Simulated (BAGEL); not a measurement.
# CASPT2(11,8)/6-31G(d) (density fitting with cc-pvqz-jkfit, spherical functions) run of NS (Mononitrogen monosulfide)

Aim: the vertical doublet–quartet gap of NS (Mononitrogen monosulfide) at CASPT2(11,8)/6-31G* (density fitting with cc-pvqz-jkfit, spherical functions), from 2 runs. 

The calculation is run with BAGEL 1.2.2.

4 further runs of the same task are left out: 4 that didn't finish. Runs told in other sessions of the task aren't counted.

**1. Starting point**

The species is NS (2 atoms), meant as a doublet with charge 0. SMILES: `[N]=S`. The shape is that of a PBE0-D4/def2-TZVP optimisation.

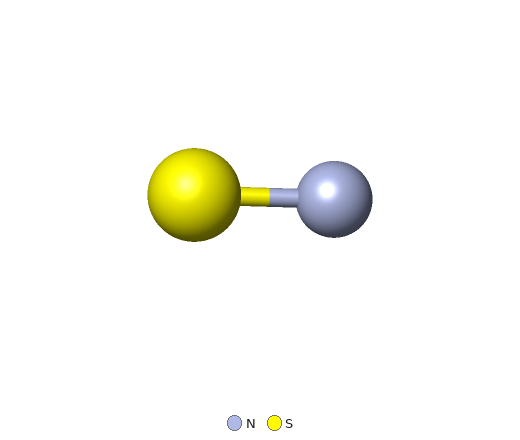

The structure, seen from a chosen angle (nitrogen light blue, sulfur yellow).

**2. A single-point energy at CASPT2(11,8)/6-31G(d) (density fitting with cc-pvqz-jkfit, spherical functions)**

Input file input.json:

```json
{ "bagel" : [

{
  "title" : "molecule",
  "basis" : "6-31gs.json",
  "df_basis" : "cc-pvqz-jkfit",
  "angstrom" : true,
  "geometry" : [
    { "atom" : "N", "xyz" : [       0.000000,       0.000000,      -0.011220 ] },
    { "atom" : "S", "xyz" : [       0.000000,       0.000000,       1.474400 ] }
  ]
},

{
  "title" : "hf",
  "charge" : 1
},

{
  "title" : "casscf",
  "nstate" : 1,
  "nact" : 8,
  "nclosed" : 6,
  "nspin" : 1,
  "maxiter" : 200,
  "natocc" : true
},

{
  "title" : "print",
  "file" : "orbitals.molden",
  "orbitals" : true
},

{
  "title" : "smith",
  "method" : "caspt2",
  "ms" : true,
  "xms" : true,
  "sssr" : true,
  "shift" : 0.0,
  "ncore" : 6
}

]}
```

The basis set 6-31G* is read from a file made from the Basis Set Exchange's data (not shown).

The run is started by

```
$ BAGEL_NUM_THREADS=1 BAGEL input.json > input.out
```

The program printed:

```text
* using 1 threads per process

  ===============================================================
  ===============================================================

  *** Geometry ***

  { "atom" : "N", "xyz" : [      0.000000,      0.000000,     -0.021203 ] },
  { "atom" : "S", "xyz" : [      0.000000,      0.000000,      2.786212 ] },

  Number of auxiliary basis functions:      254

  Since a DF basis is specified, we compute 2- and 3-index integrals:
    o Being stored without compression. Storage requirement is 0.002 GB

  Number of basis functions:       32
  Number of electrons      :       23

    * METHOD: MOLECULE                             0.04

  *** RHF ***

  === Nuclear Repulsion ===
    39.8943522536

      * DIIS with orbital gradients will be used.

  === RHF iteration (6-31gs.json) ===
      0       -451.41043013          0.03770875           0.00
      1       -451.37613453          0.04359913           0.00
      2       -451.54833225          0.00345659           0.00
      3       -451.55016240          0.00119509           0.00
      4       -451.55057900          0.00037748           0.00
      5       -451.55062631          0.00007624           0.00
      6       -451.55062765          0.00000803           0.00
      7       -451.55062766          0.00000200           0.00
      8       -451.55062767          0.00000029           0.00
      9       -451.55062767          0.00000004           0.00
     10       -451.55062767          0.00000001           0.00
     11       -451.55062767          0.00000001           0.00
    * SCF iteration converged.

    * Permanent dipole moment:
           (    0.000000,    -0.000000,    -0.777678) a.u.

    * METHOD: HF                                   0.09

  ---------------------------
      CASSCF calculation
  ---------------------------

    * nstate   :      1
    * nclosed  :      6
    * nact     :      8
    * nvirt    :     18
  === CASSCF iteration (6-31gs.json) ===

    * Using the second-order algorithm

      0  0      -451.92781662     2.67e-02      0.02

      1  0      -451.97133757     2.90e-03      0.05

      2  0      -451.97691164     8.05e-04      0.05

      3  0      -451.97745793     2.91e-04      0.05

      4  0      -451.97753688     1.09e-04      0.05

      5  0      -451.97754785     4.23e-05      0.05

      6  0      -451.97754935     1.66e-05      0.05

      7  0      -451.97754955     6.50e-06      0.05

      8  0      -451.97754958     2.54e-06      0.05

      9  0      -451.97754959     9.91e-07      0.05

     10  0      -451.97754959     3.84e-07      0.05

     11  0      -451.97754959     1.48e-07      0.05

     12  0      -451.97754959     5.70e-08      0.05

     13  0      -451.97754959     2.18e-08      0.05

     14  0      -451.97754959     8.32e-09      0.04

    * Second-order optimization converged. *

     guess   0:   closed 11111...             open .....1..

  === FCI iteration ===

      0  0      -451.87511535     9.96e-03      0.00
      1  0      -451.96501180     3.82e-03      0.00
      2  0      -451.97559040     1.46e-03      0.00
      3  0      -451.97729784     5.10e-04      0.00
      4  0      -451.97752710     1.49e-04      0.00
      5  0      -451.97754771     4.37e-05      0.00
      6  0      -451.97754944     1.22e-05      0.00
      7  0      -451.97754957     4.00e-06      0.00
      8  0      -451.97754958     1.51e-06      0.00
      9  0      -451.97754959     5.90e-07      0.00
     10  0      -451.97754959     2.14e-07      0.00
     11  0      -451.97754959     6.30e-08      0.00
     12  0      -451.97754959     1.66e-08      0.00
     13  0      -451.97754959     5.00e-09      0.00
     14  0      -451.97754959     1.42e-09      0.00
     15  0      -451.97754959     4.11e-10      0.00
     16  0      -451.97754959     1.31e-10      0.00
     17  0 *    -451.97754959     4.53e-11      0.00

     * ci vector, state   0, <S^2> = 0.7500
       22222a..     0.9598225320
       2222.a2.     0.1582943826
       22a2b2a.     0.1094301981
       22a2a2b.     0.0767751383
       222.2a.2     0.0630625274
       22ab22.a    -0.0595502613
       222baaba    -0.0588666931
       222abaab    -0.0581718465
       2.222a2.     0.0577932749
       22aa22.b    -0.0508399601

    * METHOD: CASSCF                               0.72

    * METHOD: PRINT                                0.00

  === SMITH program ===

    * freezing 6 orbitals

    * Approximate memory requirement for SMITH calulation per MPI process:
      o Storage requirement for T-amplitude, lambda, and residual is 0.00 GB
      o Storage requirement for MO integrals is 0.00 GB
    * Calculating and saving rdm4f

    * Zeroth order energy : state  0       -7.0848954363

    * CASPT2 iteration is performed using redundant basis

      ---- iteration ----

        0    -0.18499248     0.01003898      0.05
        1    -0.18601445     0.00098674      0.05
        2    -0.18603012     0.00010452      0.05
        3    -0.18603029     0.00001209      0.05
        4    -0.18603029     0.00000177      0.05
        5    -0.18603029     0.00000022      0.05

      -------------------

    * CASPT2 energy : state  0     -452.1635798786
        reference weight              0.9369078929

    * METHOD: SMITH                                1.23

  ===============================================================
```

It took 2.2 s on 1 thread of Arm Neoverse V1, shared host.

**3. The quartet**

Input file input.json:

```json
{ "bagel": [

{
  "title": "molecule",
  "basis": "6-31gs.json",
  "df_basis": "cc-pvqz-jkfit",
  "angstrom": "true",
  "geometry": [
    { "atom": "N", "xyz": [       0.000000,       0.000000,      -0.011220 ] },
    { "atom": "S", "xyz": [       0.000000,       0.000000,       1.474400 ] }
  ]
},

{ "title": "hf", "charge": 1 },

{ "title": "casscf", "nstate": 1, "nact": 8, "nclosed": 6, "nspin": 3, "maxiter": 200, "natocc": "true" },

{ "title": "print", "file": "orbitals.molden", "orbitals": "true" },

{ "title": "smith", "method": "caspt2", "ms": "true", "xms": "true", "sssr": "true", "shift": 0.0, "ncore": 6 }

]}
```

The basis set 6-31G* is read from a file made from the Basis Set Exchange's data (not shown).

The run is started by

```
$ BAGEL_NUM_THREADS=1 BAGEL input.json > input.out
```

The program printed:

```text
* using 1 threads per process

  ===============================================================
  ===============================================================

  *** Geometry ***

  { "atom" : "N", "xyz" : [      0.000000,      0.000000,     -0.021203 ] },
  { "atom" : "S", "xyz" : [      0.000000,      0.000000,      2.786212 ] },

  Number of auxiliary basis functions:      254

  Since a DF basis is specified, we compute 2- and 3-index integrals:
    o Being stored without compression. Storage requirement is 0.002 GB

  Number of basis functions:       32
  Number of electrons      :       23

    * METHOD: MOLECULE                             0.04

  *** RHF ***

  === Nuclear Repulsion ===
    39.8943522536

      * DIIS with orbital gradients will be used.

  === RHF iteration (6-31gs.json) ===
      0       -451.41043013          0.03770875           0.01
      1       -451.37613453          0.04359913           0.00
      2       -451.54833225          0.00345659           0.00
      3       -451.55016240          0.00119509           0.00
      4       -451.55057900          0.00037748           0.00
      5       -451.55062631          0.00007624           0.00
      6       -451.55062765          0.00000803           0.00
      7       -451.55062766          0.00000200           0.00
      8       -451.55062767          0.00000029           0.00
      9       -451.55062767          0.00000004           0.00
     10       -451.55062767          0.00000001           0.00
     11       -451.55062767          0.00000001           0.00
    * SCF iteration converged.

    * Permanent dipole moment:
           (    0.000000,    -0.000000,    -0.777678) a.u.

    * METHOD: HF                                   0.09

  ---------------------------
      CASSCF calculation
  ---------------------------

    * nstate   :      1
    * nclosed  :      6
    * nact     :      8
    * nvirt    :     18
  === CASSCF iteration (6-31gs.json) ===

    * Using the second-order algorithm

      0  0      -451.78595394     2.56e-02      0.01

      1  0      -451.82173149     2.51e-03      0.04

      2  0      -451.82520735     6.54e-04      0.04

      3  0      -451.82555680     2.78e-04      0.04

      4  0      -451.82565440     1.42e-04      0.04

      5  0      -451.82568358     7.80e-05      0.04

      6  0      -451.82569229     4.34e-05      0.04

      7  0      -451.82569487     2.40e-05      0.04

      8  0      -451.82569563     1.32e-05      0.04

      9  0      -451.82569585     7.17e-06      0.04

     10  0      -451.82569591     3.89e-06      0.04

     11  0      -451.82569593     2.10e-06      0.04

     12  0      -451.82569594     1.14e-06      0.04

     13  0      -451.82569594     6.14e-07      0.04

     14  0      -451.82569594     3.31e-07      0.04

     15  0      -451.82569594     1.79e-07      0.04

     16  0      -451.82569594     9.64e-08      0.04

     17  0      -451.82569594     5.20e-08      0.04

     18  0      -451.82569594     2.80e-08      0.04

     19  0      -451.82569594     1.51e-08      0.04

     20  0      -451.82569594     8.16e-09      0.04

    * Second-order optimization converged. *

     guess   0:   closed 1111....             open ....111.

  === FCI iteration ===

      0  0      -451.79273553     9.35e-03      0.00
      1  0      -451.82398235     2.02e-03      0.00
      2  0      -451.82557969     4.97e-04      0.00
      3  0      -451.82568342     1.64e-04      0.00
      4  0      -451.82569448     5.03e-05      0.00
      5  0      -451.82569584     1.50e-05      0.00
      6  0      -451.82569593     4.42e-06      0.00
      7  0      -451.82569594     1.60e-06      0.00
      8  0      -451.82569594     6.58e-07      0.00
      9  0      -451.82569594     2.06e-07      0.00
     10  0      -451.82569594     5.30e-08      0.00
     11  0      -451.82569594     1.47e-08      0.00
     12  0      -451.82569594     3.91e-09      0.00
     13  0      -451.82569594     1.22e-09      0.00
     14  0      -451.82569594     2.97e-10      0.00
     15  0 *    -451.82569594     8.15e-11      0.00

     * ci vector, state   0, <S^2> = 3.7500
       2222aaa.    -0.9874872561
       22ab2aaa     0.0800399747
       222.aaa2    -0.0745528609
       22aa2aab     0.0697593832

    * METHOD: CASSCF                               0.82

    * METHOD: PRINT                                0.00

  === SMITH program ===

    * freezing 6 orbitals

    * Approximate memory requirement for SMITH calulation per MPI process:
      o Storage requirement for T-amplitude, lambda, and residual is 0.00 GB
      o Storage requirement for MO integrals is 0.00 GB
    * Calculating and saving rdm4f

    * Zeroth order energy : state  0       -6.6449499749

    * CASPT2 iteration is performed using redundant basis

      ---- iteration ----

        0    -0.19517235     0.00886578      0.05
        1    -0.19593432     0.00077829      0.05
        2    -0.19594470     0.00007642      0.05
        3    -0.19594479     0.00000747      0.05
        4    -0.19594480     0.00000104      0.05
        5    -0.19594480     0.00000013      0.06

      -------------------

    * CASPT2 energy : state  0     -452.0216407368
        reference weight              0.9315907574

    * METHOD: SMITH                                1.09

  ===============================================================
```

It took 2.2 s on 1 thread of Arm Neoverse V1, shared host.

**4. Outcome**

At CASPT2(11,8)/6-31G* (density fitting with cc-pvqz-jkfit, spherical functions), 6 core orbitals frozen:

```
                                        quantity          value
                           doublet: total energy  -452.16358 Eh
                           quartet: total energy  -452.02164 Eh
vertical energy of the quartet above the doublet       3.862 eV
```

In words: At this shape the quartet lies 3.86 eV (89 kcal/mol) above the doublet.
